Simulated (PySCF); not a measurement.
# C2H3O (SMILES [CH2]C=O): UTPSSh/ccECP-aug-cc-pVDZ (core potential)

What is the vertical doublet–quartet gap of C2H3O at UTPSSh/ccECP-aug-cc-pVDZ (core potential)? The job is set up through a Python script.

The calculation is run with PySCF 2.14.0.

## (1) The structure to begin with

C2H3O has 6 atoms, charge 0, and is taken as a doublet. SMILES: `[CH2]C=O`. The shape is that of a PBE0-D4/def2-TZVP optimisation.

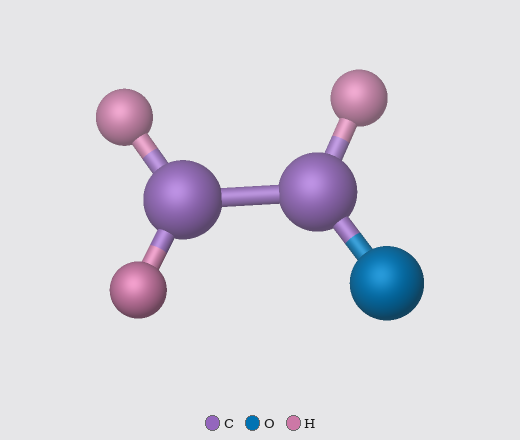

Viewed from a chosen angle; carbon purple, oxygen blue, hydrogen pink.

## (2) A single-point energy at UTPSSh/ccECP-aug-cc-pVDZ (core potential)

Input file calc.py:

```python
from pyscf import gto, dft

mol = gto.M(
    atom='''
C     -0.912927     0.433314    -0.911037
C      0.930879    -0.434637     0.835448
O      0.494541    -2.058290     2.430188
H     -2.799062    -0.360938    -0.850566
H     -0.464495     1.871774    -2.297151
H      2.830621     0.428023     0.706002
''',
    charge=0,
    max_memory=1860,
    spin=1,
    ecp='ccecp',
    unit='bohr',
    verbose=3,
    basis='ccecp-aug-cc-pvdz',
)

mf = dft.UKS(mol)
mf.xc = 'tpssh'
mf.grids.level = 4
mf.conv_tol = 1e-10
mf.kernel()
if not mf.converged:
    mf = mf.newton().run(mf.mo_coeff, mf.mo_occ)

e_tot = mf.e_tot
print(f'total energy: {e_tot:.8f} hartree')
```

Started as:

```
OMP_NUM_THREADS=1 python calc.py
```

The program printed:

```text
converged SCF energy = -29.1279100544771  <S^2> = 0.76976159  2S+1 = 2.0196649
total energy: -29.12791005 hartree
```

Run time: 36 s. Hardware: 1 thread of Intel Xeon Platinum 8488C (Sapphire Rapids), shared host; peak memory 0.51 GiB.

## (3) The quartet, same level

Input file run.py:

```python
from pyscf import gto, dft

mol = gto.Mole()
mol.atom = '''
C     -0.483100     0.229300    -0.482100
C      0.492600    -0.230000     0.442100
O      0.261700    -1.089200     1.286000
H     -1.481200    -0.191000    -0.450100
H     -0.245800     0.990500    -1.215600
H      1.497900     0.226500     0.373600
'''
mol.verbose = 3
mol.basis = 'ccecp-aug-cc-pvdz'
mol.ecp = {'C': 'ccecp', 'O': 'ccecp', 'H': 'ccecp'}
mol.charge = 0
mol.max_memory = 1860
mol.spin = 3
mol.build()

calc0 = dft.UKS(mol, xc='tpssh')
calc0.conv_tol = 1e-10
calc0.grids.level = 4
calc0.kernel()
if not calc0.converged:
    calc0 = calc0.newton().run(calc0.mo_coeff, calc0.mo_occ)

energy = calc0.e_tot
print('Final energy', energy)
```

Started as:

```
OMP_NUM_THREADS=1 python run.py
```

The program printed:

```text
WARN: HOMO -0.097991286001154 >= LUMO -0.37178518961332

WARN: HOMO -0.0176385735933451 >= LUMO -0.105881135641424

WARN: HOMO -0.0688117455322828 >= LUMO -0.210173376500846

WARN: HOMO -0.0881775728803589 >= LUMO -0.204510870278825

WARN: HOMO -0.0816610942061755 >= LUMO -0.195917816030648

WARN: HOMO -0.0820991667082733 >= LUMO -0.194810939033103

WARN: HOMO -0.0820089626031442 >= LUMO -0.194221302947475

WARN: HOMO -0.0821699837467449 >= LUMO -0.194263821468965

WARN: HOMO -0.0821387838630476 >= LUMO -0.194205196681051

WARN: HOMO -0.0821513241636889 >= LUMO -0.194212215194556

WARN: HOMO -0.0821532389840665 >= LUMO -0.194210124555569

WARN: HOMO -0.0821523115693097 >= LUMO -0.194208997162294

WARN: HOMO -0.0821527243742084 >= LUMO -0.194210297384931

converged SCF energy = -28.9590793481753  <S^2> = 3.7616264  2S+1 = 4.005809
Final energy -28.9590793481753
```

It took 32 s on 1 thread of Intel Xeon Platinum 8488C (Sapphire Rapids), shared host; peak memory 0.51 GiB.

## (4) Results

Level: UTPSSh/ccECP-aug-cc-pVDZ (core potential).

| quantity | value |
| --- | --- |
| doublet: total energy | -29.12791 Eh |
| doublet: dipole moment | 2.94 D |
| doublet: HOMO energy (highest over α and β) | -6.71 eV |
| doublet: LUMO energy (lowest over α and β) | -4.02 eV |
| doublet: ⟨S²⟩ | 0.770 |
| quartet: total energy | -28.95908 Eh |
| quartet: dipole moment | 1.21 D |
| quartet: HOMO energy (highest over α and β) | -2.24 eV |
| quartet: ⟨S²⟩ | 3.762 |
| vertical energy of the quartet above the doublet | 4.594 eV |

In words: At this shape the quartet lies 4.59 eV (443 kJ/mol) above the doublet. Mulliken charges (doublet) run from -0.77 on H4 to +1.50 on C1; in a basis this large or diffuse they mean little. Mulliken charges (quartet) run from -0.82 on H4 to +1.44 on C1; in a basis this large or diffuse they mean little.
